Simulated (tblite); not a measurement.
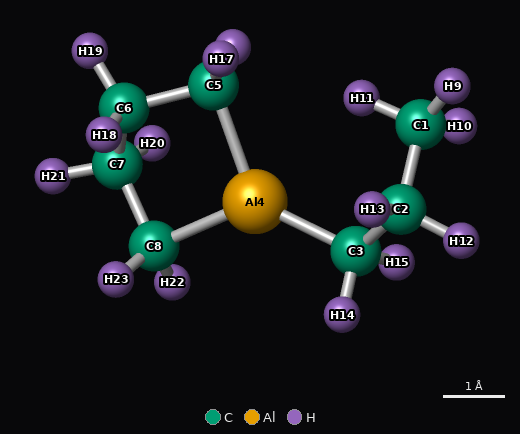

This is the input geometry for a relaxation of C7H15Al. The picture is a ball-and-stick view, seen at a tilt.

All numbers below come from GFN2-xTB geometry optimisation, gas phase in tblite.

```xyz
23

C    -2.6882   -0.7860    0.6177
C    -2.7360    0.5252   -0.1492
C    -1.6530    0.4448   -1.1707
Al    0.1512    0.2071   -0.5174
C     0.8718   -0.5681    1.2145
C     2.2403    0.0947    1.0941
C     2.7736   -0.1504   -0.2853
C     1.9529    0.6729   -1.2642
H    -3.4151   -0.8485    1.4297
H    -2.8537   -1.6695   -0.0387
H    -1.6355   -0.8963    0.9690
H    -3.7112    0.5091   -0.6980
H    -2.7441    1.4167    0.4984
H    -1.7069    1.4239   -1.7413
H    -1.8935   -0.3219   -1.9309
H     1.0012   -1.6474    1.1857
H     0.3687   -0.1662    2.0987
H     2.0878    1.1543    1.3351
H     2.9332   -0.4167    1.8129
H     2.6728   -1.2051   -0.6151
H     3.8038    0.2185   -0.3621
H     2.0208    0.2773   -2.2977
H     2.1545    1.7586   -1.1753
```

**What does the optimiser find from here?**

The largest moves after the best rigid fit, 0.29 Å, are those of H11 and H18. Largest moves by element: H 0.29 Å, C 0.18 Å, Al 0.07 Å. Some distances before and after: C3–Al4 1.934 → 2.002 Å, C2–C3 1.491 → 1.535 Å, C6–C7 1.499 → 1.536 Å, C3–H14 1.135 → 1.101 Å. Bond angles that change, for instance: Al4–C8–H22 108.6° → 119.3°, H16–C5–H17 116.2° → 105.5°, H22–C8–H23 114.4° → 105.4°. After 63 geometry steps the energy has fallen by 64.2 kJ/mol. Cost: 0.59 s on 1 thread of Arm Neoverse V1, on a shared host.

The structure at the end:

```xyz
23

C    -2.8536   -0.8585    0.5777
C    -2.8258    0.4587   -0.1855
C    -1.6861    0.4647   -1.2140
Al    0.1451    0.2088   -0.4466
C     0.9207   -0.4710    1.2764
C     2.3564    0.0647    1.1139
C     2.8332   -0.1006   -0.3369
C     1.9017    0.6645   -1.2975
H    -3.6281   -0.8569    1.3419
H    -3.0414   -1.6879   -0.1015
H    -1.8835   -1.0186    1.0543
H    -3.7909    0.6172   -0.6790
H    -2.6813    1.2791    0.5233
H    -1.7019    1.4170   -1.7671
H    -1.8970   -0.3032   -1.9734
H     0.9592   -1.5673    1.3415
H     0.5069   -0.1345    2.2335
H     2.3731    1.1312    1.3584
H     3.0522   -0.4412    1.7909
H     2.8150   -1.1664   -0.5850
H     3.8698    0.2403   -0.4245
H     2.0942    0.3544   -2.3302
H     2.1574    1.7323   -1.2607
```

After the run, drawn alike:

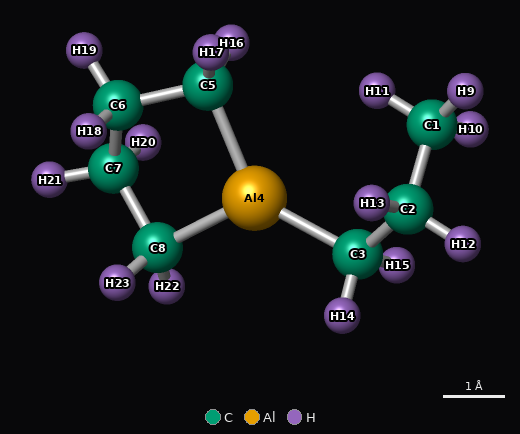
